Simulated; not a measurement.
# GeSiH5 (charge +1): geometry relaxation

The run: geometry relaxation of GeSiH5, charge +1. Method and program: wB97X-V/def2-SVP, RKS.

The geometry comes from this level: PBE0-D4/def2-TZVP. Figures and captions count atoms from 1; the log counts them from 0 in places.

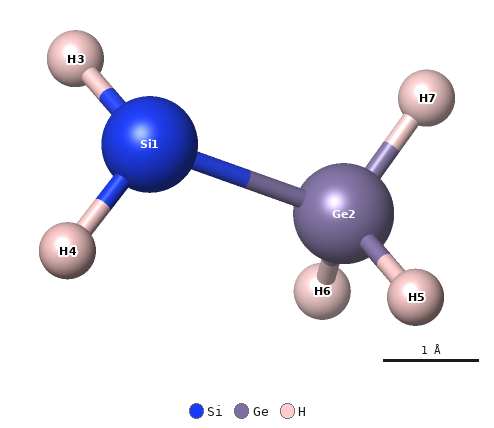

The structure as given in the input (ball-and-stick view, seen at a tilt; atoms are numbered from 1 in the order of the input). Sticks mark near contacts. Bond lengths as drawn: Ge–H 1.54 Å, Ge–Si 2.37 Å and H–Si 1.49 Å.

Input file:
```yaml
basis:
  gaussian:
    orbitals: def2-SVP
crystal:
  periodic: [false, false, false]
  atoms:
    - {symbol: Si, position_ang: [-0.094700, -1.423600, -0.163400]}
    - {symbol: Ge, position_ang: [0.288700, 0.914700, -0.097700]}
    - {symbol: H, position_ang: [0.173200, -2.103400, 1.133900]}
    - {symbol: H, position_ang: [-1.456400, -1.784700, -0.645400]}
    - {symbol: H, position_ang: [0.037100, 1.517100, -1.489000]}
    - {symbol: H, position_ang: [-0.633800, 1.622900, 0.913200]}
    - {symbol: H, position_ang: [1.746900, 1.189100, 0.302700]}
total_charge: 1
hamiltonian:
  xc: {name: wB97X-V}
relax: {}
```

Command:
```bash
dft run run.yaml --threads 1 --pin off --max-ram 3480MiB --events-out events.jsonl --progress --plain --runs-dir runs
```

Output:
```
The last accepted step is kept in runs//last_step.txt (removed where the run ends without a failure and the disk answers)
Functional definition: wB97X-V
  name "wB97X-V"
  parameter omega = 0.3/bohr
  parameter cx = 0.167
  parameter cx1 = 0.603
  parameter cx2 = 1.194
  parameter css0 = 0.556
  parameter css1 = -0.257
  parameter cos0 = 1.219
  parameter cos1 = -1.850
  parameter b = 6.0
  parameter c = 0.01
  exchange = spin_sum(e_x_unif_sr(omega)*poly(b97_u_x, 1 - cx, cx1, cx2)) + cx*exact_x_sr(omega) + exact_x_lr(omega)
  correlation = spin_sum(e_c_pw_same_spin*poly(b97_u_same, css0, css1))
      + integral(e_c_pw_opposite_spin*poly(b97_u_opposite, cos0, cos1)) + vv10(b, c)
790 factors; integrals over basis functions are off by at most 3.1e-4 eV
274 factors; integrals over basis functions are off by at most 5.0e-7 eV
mean field evaluation 1: about -64450.6556 eV, gradient 1.2e1 eV
mean field evaluation 2: about -64451.2339 eV, gradient 4.3e0 eV
mean field evaluation 4: about -64451.2910 eV, gradient 5.0e-1 eV
mean field evaluation 8: about -64451.2959 eV, gradient 1.9e-2 eV
mean field evaluation 16: about -64451.2959 eV, gradient 2.0e-5 eV
mean field -64451.29592546 eV, -2368.5414386032 hartree, gradient 2.0e-5 eV, S^2 0.000000; 0 other end points of the search recorded, 0 dependent functions left out
the calculation of the forces begins
reference -64451.29592376 eV, -2368.5414385408 hartree; 25, 25 occupied and 50, 50 virtual orbitals, 790 factors
relax step   1: F+E_penalty+E_count = -64451.29592546 eV  Δ(F+E_penalty+E_count) = +0.000e0 eV  max|allowed force component| = 1.674e0 eV/Å  Δτ_max = 0.0000 Å  (25 SCF iters, accepted)
these checks for a lower state are left out or cut short: starts, cluster_reference, orbital_swaps, neighbouring_geometries, increment
790 factors; integrals over basis functions are off by at most 3.4e-4 eV
274 factors; integrals over basis functions are off by at most 5.1e-7 eV
mean field -64451.89426569 eV, -2368.5634272010 hartree, gradient 6.6e-6 eV, S^2 0.000000; 0 other end points of the search recorded, 0 dependent functions left out
the calculation of the forces begins
reference -64451.89426398 eV, -2368.5634271381 hartree; 25, 25 occupied and 50, 50 virtual orbitals, 790 factors
relax step   2: F+E_penalty+E_count = -64451.89426569 eV  Δ(F+E_penalty+E_count) = -5.983e-1 eV  max|allowed force component| = 8.357e-1 eV/Å  Δτ_max = 0.1973 Å  (30 SCF iters, accepted)
these checks for a lower state are left out or cut short: starts, cluster_reference, orbital_swaps, neighbouring_geometries, increment
790 factors; integrals over basis functions are off by at most 3.4e-4 eV
274 factors; integrals over basis functions are off by at most 5.4e-7 eV
mean field -64451.99744610 eV, -2368.5672190112 hartree, gradient 1.4e-5 eV, S^2 0.000000; 0 other end points of the search recorded, 0 dependent functions left out
the calculation of the forces begins
reference -64451.99744440 eV, -2368.5672189487 hartree; 25, 25 occupied and 50, 50 virtual orbitals, 790 factors
relax step   3: F+E_penalty+E_count = -64451.99744610 eV  Δ(F+E_penalty+E_count) = -1.032e-1 eV  max|allowed force component| = 4.008e-1 eV/Å  Δτ_max = 0.1393 Å  (28 SCF iters, accepted)
these checks for a lower state are left out or cut short: starts, cluster_reference, orbital_swaps, neighbouring_geometries, increment
790 factors; integrals over basis functions are off by at most 3.5e-4 eV
274 factors; integrals over basis functions are off by at most 5.3e-7 eV
mean field evaluation 32: about -64452.0054 eV, gradient 3.4e-3 eV
mean field -64452.00891568 eV, -2368.5676405104 hartree, gradient 1.6e-5 eV, S^2 0.000000; 0 other end points of the search recorded, 0 dependent functions left out
the calculation of the forces begins
reference -64452.00891398 eV, -2368.5676404480 hartree; 25, 25 occupied and 50, 50 virtual orbitals, 790 factors
relax step   4: F+E_penalty+E_count = -64452.00891568 eV  Δ(F+E_penalty+E_count) = -1.147e-2 eV  max|allowed force component| = 8.531e-2 eV/Å  Δτ_max = 0.0239 Å  (26 SCF iters, accepted)
these checks for a lower state are left out or cut short: starts, cluster_reference, orbital_swaps, neighbouring_geometries, increment
790 factors; integrals over basis functions are off by at most 3.5e-4 eV
274 factors; integrals over basis functions are off by at most 5.2e-7 eV
mean field -64452.01708080 eV, -2368.5679405730 hartree, gradient 2.7e-5 eV, S^2 0.000000; 0 other end points of the search recorded, 0 dependent functions left out
the calculation of the forces begins
reference -64452.01707910 eV, -2368.5679405106 hartree; 25, 25 occupied and 50, 50 virtual orbitals, 790 factors
relax step   5: F+E_penalty+E_count = -64452.01708080 eV  Δ(F+E_penalty+E_count) = -8.165e-3 eV  max|allowed force component| = 8.895e-2 eV/Å  Δτ_max = 0.0682 Å  (25 SCF iters, accepted)
these checks for a lower state are left out or cut short: starts, cluster_reference, orbital_swaps, neighbouring_geometries, increment
790 factors; integrals over basis functions are off by at most 3.6e-4 eV
274 factors; integrals over basis functions are off by at most 5.2e-7 eV
mean field -64452.02125480 eV, -2368.5680939649 hartree, gradient 2.2e-5 eV, S^2 0.000000; 0 other end points of the search recorded, 0 dependent functions left out
the calculation of the forces begins
reference -64452.02125310 eV, -2368.5680939024 hartree; 25, 25 occupied and 50, 50 virtual orbitals, 790 factors
relax step   6: F+E_penalty+E_count = -64452.02125480 eV  Δ(F+E_penalty+E_count) = -4.174e-3 eV  max|allowed force component| = 6.841e-2 eV/Å  Δτ_max = 0.0751 Å  (26 SCF iters, accepted)
these checks for a lower state are left out or cut short: starts, cluster_reference, orbital_swaps, neighbouring_geometries, increment
790 factors; integrals over basis functions are off by at most 3.6e-4 eV
274 factors; integrals over basis functions are off by at most 5.2e-7 eV
mean field -64452.02168082 eV, -2368.5681096208 hartree, gradient 1.9e-5 eV, S^2 0.000000; 0 other end points of the search recorded, 0 dependent functions left out
the calculation of the forces begins
reference -64452.02167912 eV, -2368.5681095583 hartree; 25, 25 occupied and 50, 50 virtual orbitals, 790 factors
relax step   7: F+E_penalty+E_count = -64452.02168082 eV  Δ(F+E_penalty+E_count) = -4.260e-4 eV  max|allowed force component| = 1.891e-2 eV/Å  Δτ_max = 0.0069 Å  (24 SCF iters, accepted)
these checks for a lower state are left out or cut short: starts, cluster_reference, orbital_swaps, neighbouring_geometries, increment
790 factors; integrals over basis functions are off by at most 3.6e-4 eV
274 factors; integrals over basis functions are off by at most 5.2e-7 eV
mean field -64452.02170145 eV, -2368.5681103791 hartree, gradient 2.1e-5 eV, S^2 0.000000; 0 other end points of the search recorded, 0 dependent functions left out
the calculation of the forces begins
reference -64452.02169975 eV, -2368.5681103166 hartree; 25, 25 occupied and 50, 50 virtual orbitals, 790 factors
relax step   8: F+E_penalty+E_count = -64452.02170145 eV  Δ(F+E_penalty+E_count) = -2.063e-5 eV  max|allowed force component| = 4.084e-3 eV/Å  Δτ_max = 0.0012 Å  (20 SCF iters, accepted)
790 factors; integrals over basis functions are off by at most 3.6e-4 eV
274 factors; integrals over basis functions are off by at most 5.2e-7 eV
mean field evaluation 64: about -64452.0217 eV, gradient 2.2e-2 eV
```

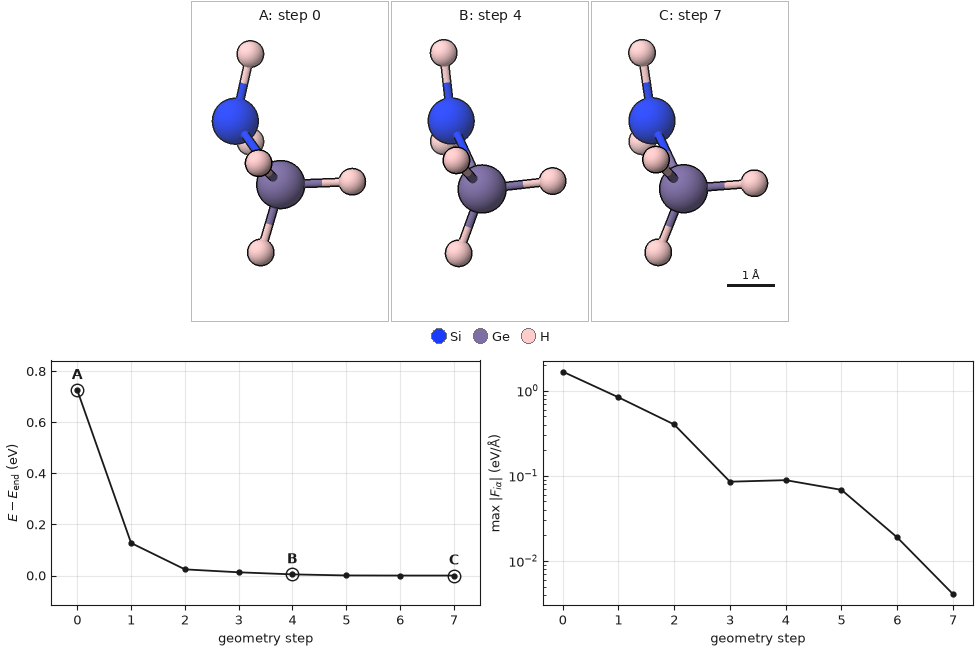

Frames of the relaxation (ball-and-stick view, seen at an oblique angle) above the curves, on which the letters mark them (the first geometry is step 0 here and step 1 in the log).

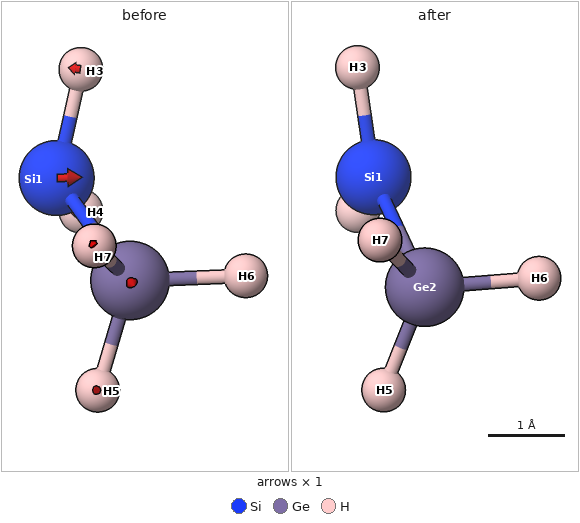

Before (left) and after (right) the relaxation, at one scale (ball-and-stick view, seen at an oblique angle). The red arrows give the displacements, at true length. Si1 moves most after the best rigid fit: 0.36 Å. Largest moves by element: Si 0.36 Å, H 0.18 Å, Ge 0.15 Å. Distances before and after: Si1–Ge2 2.370 → 2.414 Å, Ge2–H5 1.537 → 1.523 Å, Ge2–H6 1.541 → 1.529 Å, Si1–H3 1.489 → 1.484 Å. Among the angles that change: Si1–Ge2–H6 112.0° → 100.7°, Ge2–Si1–H3 113.4° → 123.9°, H5–Ge2–H7 108.7° → 116.0°. Over 7 geometry steps the energy falls by 0.726 eV. Largest force component: 1.7 eV/Å at the start, 0.0041 eV/Å at the end. (Atoms are counted from 1 in the order of the input.)

```
mean field -64452.02170145 eV, -2368.5681103791 hartree, gradient 2.1e-5 eV, S^2 0.000000; 1 other end points of the search recorded, 0 dependent functions left out
the calculation of the forces begins
reference -64452.02169975 eV, -2368.5681103166 hartree; 25, 25 occupied and 50, 50 virtual orbitals, 790 factors
Total energy: -64452.02169975 eV, -2368.5681103166 hartree
Atom 0 at    -0.316000    -1.259825     0.067594 Å, force     0.001012    -0.001387    -0.001146 eV/Å
Atom 1 at     0.313792     1.065065    -0.096196 Å, force     0.001783     0.004084    -0.000903 eV/Å
Atom 2 at     0.278049    -2.211980     1.038243 Å, force     0.000301     0.000378     0.000845 eV/Å
Atom 3 at    -1.374488    -1.893751    -0.756652 Å, force    -0.000822     0.000606    -0.000252 eV/Å
Atom 4 at     0.016158     1.446612    -1.540123 Å, force    -0.001677    -0.001492    -0.000194 eV/Å
Atom 5 at    -0.636394     1.689619     0.926249 Å, force    -0.000308    -0.000488     0.000231 eV/Å
Atom 6 at     1.779883     1.096361     0.315185 Å, force    -0.000289    -0.001700     0.001420 eV/Å
Dipole moment:    -0.225044    -0.843862     0.056021 e Å
```

Trajectory as extended XYZ (Å, eV, eV/Å), 8 frames, from step=1 to step=8:
```
7
Properties=species:S:1:pos:R:3:forces:R:3 step=1 energy=-64451.29592
Si   -0.0947   -1.4236   -0.1634   -1.6556   0.8527   1.6739
Ge    0.2887    0.9147   -0.0977    1.1690   1.5221  -0.8151
H     0.1732   -2.1034    1.1339    0.5172  -0.5623  -0.4427
H    -1.4564   -1.7847   -0.6454    0.3885  -0.5374  -0.5829
H     0.0371    1.5171   -1.4890   -0.0615  -0.2848   0.0790
H    -0.6338    1.6229    0.9132   -0.2241  -0.7249   0.0824
H     1.7469    1.1891    0.3027   -0.1335  -0.2654   0.0054
7
Properties=species:S:1:pos:R:3:forces:R:3 step=2 energy=-64451.89427
Si   -0.2096   -1.3215   -0.0397   -0.8357   0.0617   0.7783
Ge    0.3437    1.0040   -0.1330    0.0852   0.4927   0.0052
H     0.2165   -2.1696    1.1240    0.1169   0.0003  -0.4641
H    -1.4536   -1.8430   -0.6996    0.4666  -0.0684  -0.0798
H     0.0320    1.5199   -1.5256   -0.0301  -0.0660  -0.1252
H    -0.6516    1.5576    0.9185    0.0827  -0.3246  -0.1387
H     1.7836    1.1848    0.3097    0.1143  -0.0956   0.0243
7
Properties=species:S:1:pos:R:3:forces:R:3 step=3 energy=-64451.99745
Si   -0.2928   -1.2538    0.0492   -0.1232  -0.4008   0.0381
Ge    0.3590    1.0486   -0.1400   -0.0905   0.0299   0.0895
H     0.2455   -2.1905    1.0946   -0.1157   0.2161  -0.2650
H    -1.4256   -1.8637   -0.7284    0.2834   0.1341   0.1752
H     0.0257    1.5092   -1.5510    0.0079  -0.0364  -0.0044
H    -0.6567    1.5169    0.9148    0.0416   0.0961  -0.0213
H     1.8058    1.1654    0.3152   -0.0035  -0.0389  -0.0121
7
Properties=species:S:1:pos:R:3:forces:R:3 step=4 energy=-64452.00892
Si   -0.2941   -1.2585    0.0493   -0.0315  -0.0671   0.0145
Ge    0.3504    1.0498   -0.1321   -0.0625  -0.0025   0.0580
H     0.2473   -2.1841    1.0807   -0.0185   0.0255  -0.0792
H    -1.4111   -1.8607   -0.7274    0.0780   0.0030   0.0302
H     0.0233    1.4951   -1.5498    0.0083  -0.0216   0.0013
H    -0.6561    1.5405    0.9185    0.0318   0.0853  -0.0144
H     1.8013    1.1499    0.3152   -0.0056  -0.0225  -0.0104
7
Properties=species:S:1:pos:R:3:forces:R:3 step=5 energy=-64452.01708
Si   -0.3015   -1.2617    0.0546    0.0066   0.0890   0.0089
Ge    0.3359    1.0553   -0.1180   -0.0729   0.0180   0.0718
H     0.2554   -2.1955    1.0583    0.0468  -0.0582   0.0357
H    -1.3918   -1.8765   -0.7347   -0.0412  -0.0426  -0.0582
H     0.0183    1.4752   -1.5458    0.0135  -0.0139  -0.0081
H    -0.6477    1.6081    0.9226    0.0419   0.0223  -0.0356
H     1.7924    1.1273    0.3173    0.0055  -0.0146  -0.0146
7
Properties=species:S:1:pos:R:3:forces:R:3 step=6 energy=-64452.02125
Si   -0.3129   -1.2610    0.0645    0.0075   0.0684   0.0058
Ge    0.3173    1.0635   -0.0997   -0.0463   0.0282   0.0501
H     0.2733   -2.2092    1.0388    0.0328  -0.0398   0.0391
H    -1.3746   -1.8920   -0.7519   -0.0426  -0.0256  -0.0424
H     0.0146    1.4496   -1.5413    0.0079  -0.0021   0.0001
H    -0.6385    1.6825    0.9271    0.0417  -0.0288  -0.0447
H     1.7818    1.0987    0.3170   -0.0010  -0.0002  -0.0080
7
Properties=species:S:1:pos:R:3:forces:R:3 step=7 energy=-64452.02168
Si   -0.3158   -1.2600    0.0674    0.0025   0.0082  -0.0005
Ge    0.3142    1.0658   -0.0964   -0.0021  -0.0189  -0.0021
H     0.2787   -2.2112    1.0389   -0.0035  -0.0008  -0.0034
H    -1.3749   -1.8928   -0.7573    0.0026  -0.0020   0.0034
H     0.0152    1.4459   -1.5399    0.0001   0.0037  -0.0092
H    -0.6359    1.6888    0.9257   -0.0101   0.0081   0.0108
H     1.7794    1.0956    0.3160    0.0104   0.0017   0.0010
7
Properties=species:S:1:pos:R:3:forces:R:3 step=8 energy=-64452.02170
Si   -0.3160   -1.2598    0.0676    0.0010  -0.0014  -0.0011
Ge    0.3138    1.0651   -0.0962    0.0018   0.0041  -0.0009
H     0.2780   -2.2120    1.0382    0.0003   0.0004   0.0008
H    -1.3745   -1.8938   -0.7567   -0.0008   0.0006  -0.0003
H     0.0162    1.4466   -1.5401   -0.0017  -0.0015  -0.0002
H    -0.6364    1.6896    0.9262   -0.0003  -0.0005   0.0002
H     1.7799    1.0964    0.3152   -0.0003  -0.0017   0.0014
```

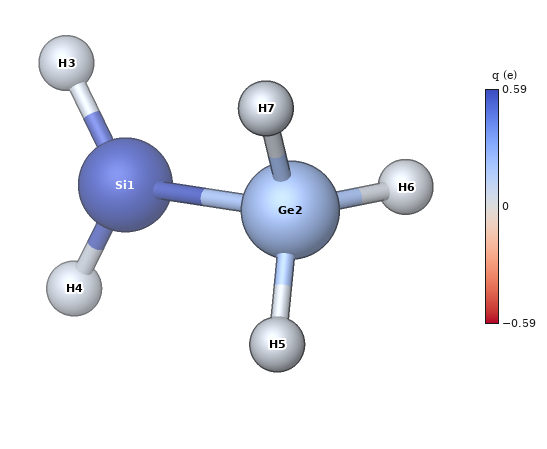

Mulliken charges, as the colour of each atom (ball-and-stick view, seen at a tilt; atoms are numbered from 1 in the order of the input). By element: Si +0.56, Ge +0.21 and H +0.04 to +0.06 e.

Key numbers:

```tsv
quantity	value
outcome	converged
total energy	−2368.568110 hartree
basis functions	75
largest force	0.005 eV/Å
SCF solution under orbital rotations	stable
hardware	1 thread of Arm Neoverse V2, 24 GiB of memory available, shared host
wall time	56 s
peak memory	0.24 GiB
```
